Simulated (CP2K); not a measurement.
# SiHCl (SMILES [SiH]Cl) at BLYP-D3(BJ)/DZVP-MOLOPT-SR-GTH (core potential)

Aim: the energy change on altering one bond length of SiHCl at BLYP-D3(BJ)/DZVP-MOLOPT-SR-GTH (core potential), from 2 runs. 

The results are computed with CP2K 2026.2.

### Step 1. The molecule

SiHCl: 3 atoms, total charge 0, spin state singlet. SMILES: `[SiH]Cl`. The shape is that of a PBE0-D4/def2-TZVP optimisation.

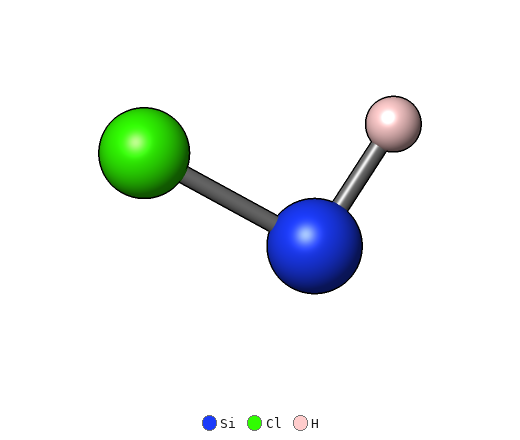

The structure, seen from a chosen angle (silicon blue, chlorine green, hydrogen pink).

### Step 2. The energy at BLYP-D3(BJ)/DZVP-MOLOPT-SR-GTH (core potential)

File mol.inp:

```
&GLOBAL
  PROJECT_NAME mol
  RUN_TYPE ENERGY
  PRINT_LEVEL MEDIUM
&END

&FORCE_EVAL
  METHOD QS
  &DFT
    BASIS_SET_FILE_NAME BASIS_MOLOPT
    POTENTIAL_FILE_NAME GTH_POTENTIALS
    ! Quickstep
    &QS
      METHOD GPW
      EPS_DEFAULT 1.0E-10
    &END
    &MGRID
      CUTOFF 400
      REL_CUTOFF 50
      NGRIDS 4
    &END
    ! cluster boundary conditions
    &POISSON
      PERIODIC NONE
      POISSON_SOLVER MULTIPOLE
    &END
    &SCF
      SCF_GUESS ATOMIC
      EPS_SCF 1.0E-06
      MAX_SCF 80
      ADDED_MOS 3
      &DIAGONALIZATION
        ALGORITHM STANDARD
      &END
      &MIXING
        METHOD BROYDEN_MIXING
        ALPHA 0.3
        NBUFFER 8
      &END
    &END
    &XC
      &XC_FUNCTIONAL BLYP
      &END
      &VDW_POTENTIAL
        POTENTIAL_TYPE PAIR_POTENTIAL
        &PAIR_POTENTIAL
          TYPE DFTD3(BJ)
          PARAMETER_FILE_NAME dftd3.dat
          REFERENCE_FUNCTIONAL BLYP
          R_CUTOFF 15
        &END
      &END
    &END
    &PRINT
      &MOMENTS
        PERIODIC F
        REFERENCE COM
        MAX_MOMENT 1
      &END
      &MO ON
        ENERGIES T
        OCCUPATION_NUMBERS T
        NDIGITS 6
        &EACH
          QS_SCF 0
        &END
        ADD_LAST NUMERIC
      &END
      &HIRSHFELD OFF
      &END
    &END
  &END
  ! atoms, cell and kinds
  &SUBSYS
    ! box in angstrom
    &CELL
      ABC 9 8.5 8.2
      PERIODIC NONE
    &END
    &COORD
      Si    -0.548300     0.570970    -0.233910
      Cl     1.275420     0.352820     0.736230
      H     -0.727130    -0.923790    -0.502320
    &END
    &TOPOLOGY
      &CENTER_COORDINATES
      &END
    &END
    &KIND Si
      BASIS_SET DZVP-MOLOPT-SR-GTH-q4
      POTENTIAL GTH-BLYP-q4
    &END
    &KIND Cl
      BASIS_SET DZVP-MOLOPT-SR-GTH-q7
      POTENTIAL GTH-BLYP-q7
    &END
    &KIND H
      BASIS_SET DZVP-MOLOPT-SR-GTH-q1
      POTENTIAL GTH-BLYP-q1
    &END
  &END
&END
```

On the command line:

```
$ OMP_NUM_THREADS=1 cp2k.psmp -i mol.inp > mol.out 2>&1
```

What it wrote:

```text
CP2K| version string:                                       CP2K version 2026.2
[...]
 GLOBAL| Method name                                                        CP2K
[...]
 GLOBAL| Run type                                                         ENERGY
[...]
 DFT| Spin restricted Kohn-Sham (RKS) calculation                            RKS
 DFT| Multiplicity                                                             1
[...]
 DFT| Charge                                                                   0
[...]
 FUNCTIONAL| BECKE88:
 FUNCTIONAL| LYP:
[...]
 QS| Method:                                                                 GPW
[...]
 QS| Density cutoff [a.u.]:                                                200.0
[...]
 QS| Relative density cutoff [a.u.]:                                        25.0
[...]
                             - Atoms:                                          3
[...]
                             - Spherical basis functions:                     31
[...]
 Number of electrons:                                                         12
[...]
     1 NoMix/Diag. 0.30E+00    0.5     0.57685272       -19.2276269762 -1.92E+01
[...]
    16 Broy./Diag. 0.30E+00    0.7     0.00000099       -19.3989666199 -1.31E-06
  *** SCF run converged in    16 steps ***
[...]
  Overlap energy of the core charge distribution:               0.00000000359044
  Self energy of the core charge distribution:                -45.38223418437634
  Core Hamiltonian energy:                                     10.40804440263041
  Hartree energy:                                              19.91839624432302
  Exchange-correlation energy:                                 -4.33861014383752
  Dispersion energy:                                           -0.00456294219088
  Total energy:                                               -19.39896661986088
[...]
                     Mulliken Population Analysis
 #  Atom  Element  Kind  Atomic population                           Net charge
       1     Si       1          3.888782                              0.111218
       2     Cl       2          7.147005                             -0.147005
       3     H        3          0.964213                              0.035787
 # Total charge                             12.000000                  0.000000
[...]
  Dipole moment [Debye]
    X= -0.8396458E+00 Y= -0.8795753E-01 Z= -0.4748293E+00  Total=      0.9686096
 ENERGY| Total FORCE_EVAL ( QS ) energy [hartree]            -19.398966619860875
[...]
```

Run time: 12 s. Hardware: 1 thread of Arm Neoverse V2, shared host; peak memory 1 GiB.

### Step 3. The distorted shape, same level

File molecule.inp:

```
&FORCE_EVAL
  METHOD QUICKSTEP
  &DFT
    BASIS_SET_FILE_NAME BASIS_MOLOPT
    POTENTIAL_FILE_NAME GTH_POTENTIALS
    CHARGE 0
    MULTIPLICITY 1
    ! Quickstep
    &QS
      METHOD GPW
      EPS_DEFAULT 1.0E-10
    &END QS
    &MGRID
      CUTOFF 400
      REL_CUTOFF 50
      NGRIDS 4
    &END MGRID
    ! isolated system
    &POISSON
      PERIODIC NONE
      POISSON_SOLVER MULTIPOLE
    &END POISSON
    ! SCF settings
    &SCF
      SCF_GUESS ATOMIC
      EPS_SCF 1.0E-06
      MAX_SCF 150
      ADDED_MOS 10
      &DIAGONALIZATION
        ALGORITHM STANDARD
      &END DIAGONALIZATION
      &MIXING
        METHOD BROYDEN_MIXING
        ALPHA 0.3
        NBUFFER 8
      &END MIXING
    &END SCF
    ! functional
    &XC
      &XC_FUNCTIONAL BLYP
      &END XC_FUNCTIONAL
      &VDW_POTENTIAL
        POTENTIAL_TYPE PAIR_POTENTIAL
        &PAIR_POTENTIAL
          TYPE DFTD3(BJ)
          PARAMETER_FILE_NAME dftd3.dat
          REFERENCE_FUNCTIONAL BLYP
          R_CUTOFF 15
        &END PAIR_POTENTIAL
      &END VDW_POTENTIAL
    &END XC
    &PRINT
      &MOMENTS
        PERIODIC F
        REFERENCE COM
        MAX_MOMENT 1
      &END MOMENTS
      &MO ON
        ENERGIES T
        OCCUPATION_NUMBERS T
        NDIGITS 6
        &EACH
          QS_SCF 0
        &END EACH
        ADD_LAST NUMERIC
      &END MO
      &HIRSHFELD OFF
      &END HIRSHFELD
    &END PRINT
  &END DFT
  &SUBSYS
    &CELL
      ABC [angstrom] 9.5 8.5 8.5
      PERIODIC NONE
    &END CELL
    &COORD
      Si    -1.095375     0.636410    -0.524930
      Cl     1.275420     0.352820     0.736230
      H     -1.274205    -0.858350    -0.793340
    &END COORD
    &TOPOLOGY
      &CENTER_COORDINATES
      &END CENTER_COORDINATES
    &END TOPOLOGY
    &KIND Si
      BASIS_SET DZVP-MOLOPT-SR-GTH-q4
      POTENTIAL GTH-BLYP-q4
    &END KIND
    &KIND Cl
      BASIS_SET DZVP-MOLOPT-SR-GTH-q7
      POTENTIAL GTH-BLYP-q7
    &END KIND
    &KIND H
      BASIS_SET DZVP-MOLOPT-SR-GTH-q1
      POTENTIAL GTH-BLYP-q1
    &END KIND
  &END SUBSYS
&END FORCE_EVAL

&GLOBAL
  PROJECT_NAME molecule
  RUN_TYPE ENERGY
  PRINT_LEVEL MEDIUM
&END GLOBAL
```

On the command line:

```
$ OMP_NUM_THREADS=1 cp2k.psmp -i molecule.inp > molecule.out 2>&1
```

What it wrote:

```text
CP2K| version string:                                       CP2K version 2026.2
[...]
 GLOBAL| Method name                                                        CP2K
[...]
 GLOBAL| Run type                                                         ENERGY
[...]
 DFT| Spin restricted Kohn-Sham (RKS) calculation                            RKS
 DFT| Multiplicity                                                             1
[...]
 DFT| Charge                                                                   0
[...]
 FUNCTIONAL| BECKE88:
 FUNCTIONAL| LYP:
[...]
 QS| Method:                                                                 GPW
[...]
 QS| Density cutoff [a.u.]:                                                200.0
[...]
 QS| Relative density cutoff [a.u.]:                                        25.0
[...]
                             - Atoms:                                          3
[...]
                             - Spherical basis functions:                     31
[...]
 Number of electrons:                                                         12
[...]
     1 NoMix/Diag. 0.30E+00    0.6     0.57746384       -19.1127919558 -1.91E+01
[...]
    18 Broy./Diag. 0.30E+00    0.8     0.00000078       -19.3614254008 -1.81E-06
  *** SCF run converged in    18 steps ***
[...]
  Overlap energy of the core charge distribution:               0.00000000311119
  Self energy of the core charge distribution:                -45.38223418437634
  Core Hamiltonian energy:                                     10.16047712623771
  Hartree energy:                                              20.11355873753080
  Exchange-correlation energy:                                 -4.24886522970287
  Dispersion energy:                                           -0.00436185364692
  Total energy:                                               -19.36142540084643
[...]
                     Mulliken Population Analysis
 #  Atom  Element  Kind  Atomic population                           Net charge
       1     Si       1          3.692657                              0.307343
       2     Cl       2          7.345082                             -0.345082
       3     H        3          0.962261                              0.037739
 # Total charge                             12.000000                  0.000000
[...]
  Dipole moment [Debye]
    X= -0.3553472E+01 Y=  0.1876888E+00 Z= -0.1929003E+01  Total=      4.0476467
 ENERGY| Total FORCE_EVAL ( QS ) energy [hartree]            -19.361425400846429
[...]
```

Wall time 15 s (1 thread of Arm Neoverse V2, shared host); peak memory 1.1 GiB.

### Step 4. What came out

At BLYP-D3(BJ)/DZVP-MOLOPT-SR-GTH (core potential):

| quantity | value |
| --- | --- |
| first shape: total energy | -19.39897 Eh |
| first shape: dipole moment | 0.97 D |
| first shape: HOMO energy | -5.47 eV |
| first shape: LUMO energy | -3.33 eV |
| first shape: HOMO–LUMO gap | 2.14 eV |
| first shape: dispersion energy | -11.98 kJ/mol |
| distorted shape: total energy | -19.36143 Eh |
| distorted shape: dipole moment | 4.05 D |
| distorted shape: HOMO energy | -6.08 eV |
| distorted shape: LUMO energy | -4.37 eV |
| distorted shape: HOMO–LUMO gap | 1.70 eV |
| distorted shape: dispersion energy | -11.45 kJ/mol |
| energy change with the Si1–Cl2 bond stretched from 2.077 to 2.700 Å | 1.022 eV |

**Reading.** With the Si1–Cl2 bond stretched from 2.077 to 2.700 Å the energy rises by 1.02 eV (24 kcal/mol). The first shape isn't relaxed at this level, so the change isn't measured from a minimum.
